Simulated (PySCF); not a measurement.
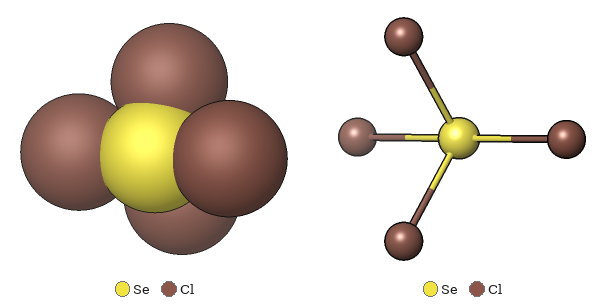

Both panels show the same species.

Which formula does it have?

SeCl4, 5 atoms: 1 selenium and 4 chlorine.

How many atoms are distinct by symmetry?

3: 1 Se, 2 Cl, 2 Cl.

Give the symmetry (Schoenflies symbol).

C2v.

How many bonds of each kind are drawn?

4 Cl–Se. Sticks follow a distance rule.

More results for the same structure follow; atom numbers are the same in all pictures, views and colours differ. The computed structure is the end point of a PBE0/def2-SVP optimisation.

## Shape

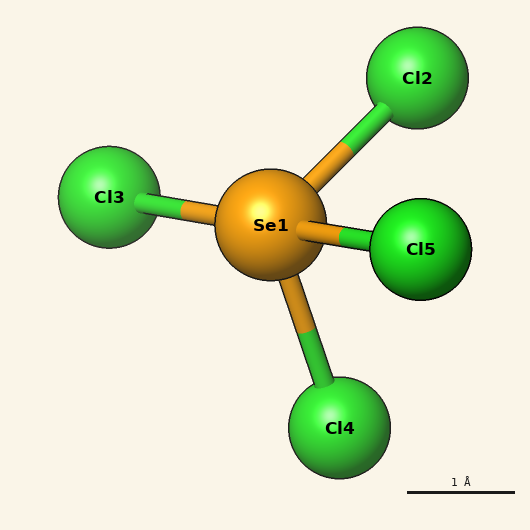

Numbered structure.

What are the angles Cl2–Se1–Cl4, Cl3–Se1–Cl5, Cl2–Se1–Cl3?

| angle | degrees |
| --- | --- |
| Cl2–Se1–Cl4 | 102.3 |
| Cl3–Se1–Cl5 | 176.4 |
| Cl2–Se1–Cl3 | 91.1 |

## Vibrations

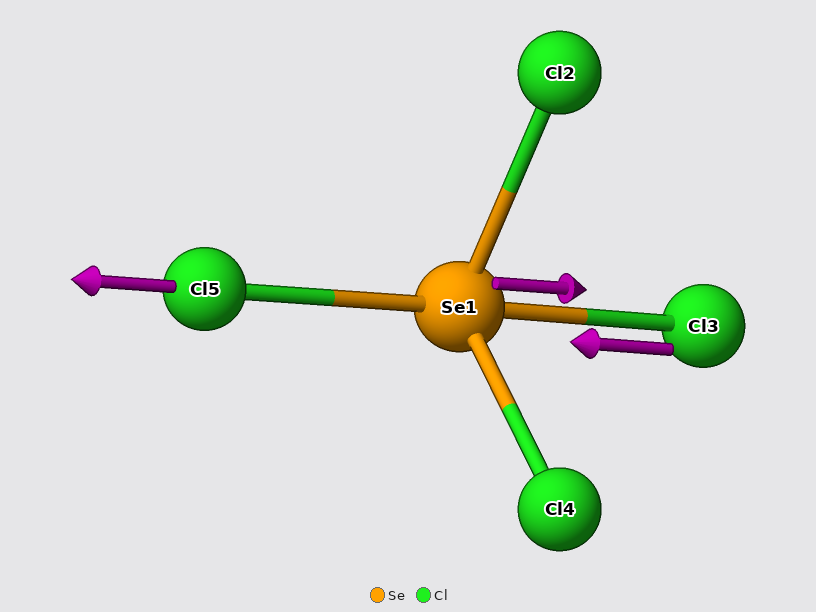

The arrows show one normal mode. Harmonic vibrations computed with RKS-based PBE0, Se def2-SVP, Cl def2-SVP; non-relativistic; density fitting (PySCF 2.14.0) at a stationary point of the same level.

Describe the motion.

Mostly out-of-phase stretching of 2 Cl–Se bonds.

Estimate its harmonic wavenumber.

344 cm⁻¹, infrared intensity 282 km/mol; it is mode 7 of 9 counted from the lowest.

## Charges

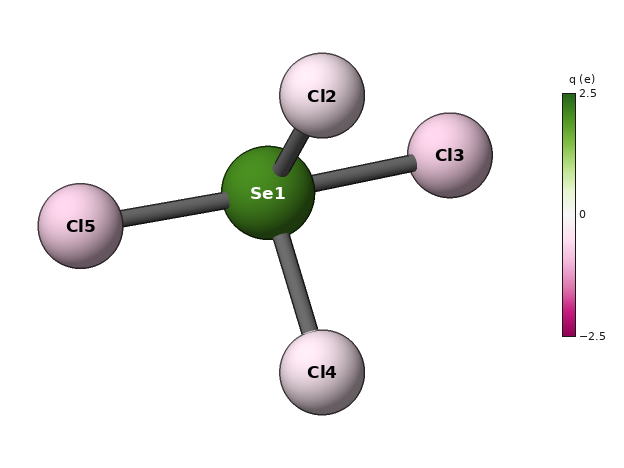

Atoms are coloured by their atomic polar tensor charges. Method: RKS-based PBE0, Se def2-SVP, Cl def2-SVP; non-relativistic; density fitting (PySCF 2.14.0).

List the atomic polar tensor charges.

```tsv
atom	value (e)
Se1	2.06
Cl2	−0.36
Cl3	−0.67
Cl4	−0.36
Cl5	−0.67
```

## Thermal motion

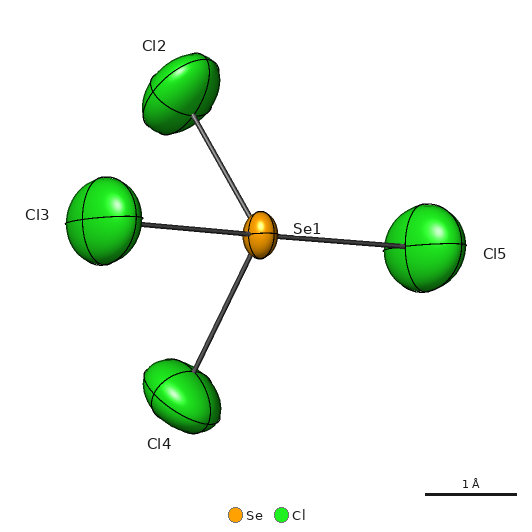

Displacement ellipsoids at the 50 % level, enlarged 3 times, from the internal vibrations of the free molecule (harmonic, no overall translation or rotation; no half-axis is drawn under 0.075 Å). Vibrations computed with RKS-based PBE0, Se def2-SVP, Cl def2-SVP; non-relativistic; density fitting (PySCF 2.14.0). Temperature: 600 K.

Which atom has the largest mean-square displacement?

Cl3, Cl5, with U_eq = 0.0105 Å².

List U_eq and the three principal root-mean-square amplitudes for each kind of atom.

| atom | U_eq (Å²) | rms amplitudes (Å) |
| --- | --- | --- |
| Se1 | 0.0024 | 0.037, 0.051, 0.057 |
| Cl2, Cl4 | 0.0091 | 0.071, 0.087, 0.121 |
| Cl3, Cl5 | 0.0105 | 0.064, 0.105, 0.128 |

Run time: the PySCF run behind this (5 atoms in its input) took 36 s of wall time on 4 threads (processor not recorded).
